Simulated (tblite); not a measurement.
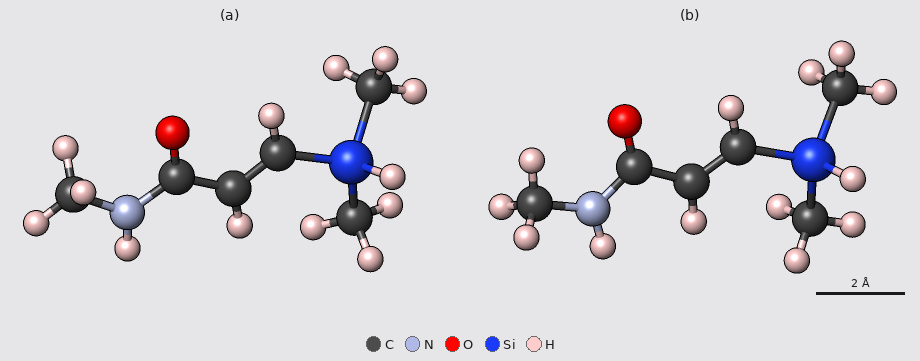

The structure of C6H13NOSi before (left) and after (right) a relaxation, at one scale.

Style: ball-and-stick. Shown from a free direction.

Computed with GFN2-xTB geometry optimisation, gas phase (tblite 0.8.0). 

> What changed between the two?

Over 173 geometry steps the energy falls by 16.1 kcal/mol. An H atom moves most after the best rigid fit: 1.16 Å. Largest moves by element: H 1.16 Å, O 0.33 Å, C 0.25 Å, N 0.20 Å, Si 0.08 Å. Among the contacts that change: C–O 1.275 → 1.217 Å, C–Si 1.831 → 1.887 Å, C–Si 1.854 → 1.903 Å, C–N 1.405 → 1.359 Å. Bond angles that change, for instance: N–C–C 122.5° → 113.9°, C–N–C 115.9° → 122.6°, C–Si–H 104.4° → 110.2°. Among other motions, groups turn about C–N by about 60°, C–Si by about 30°. Cost: 4.8 s on 1 thread of Intel(R) Xeon(R) Processor @ 2.50GHz (shared host).
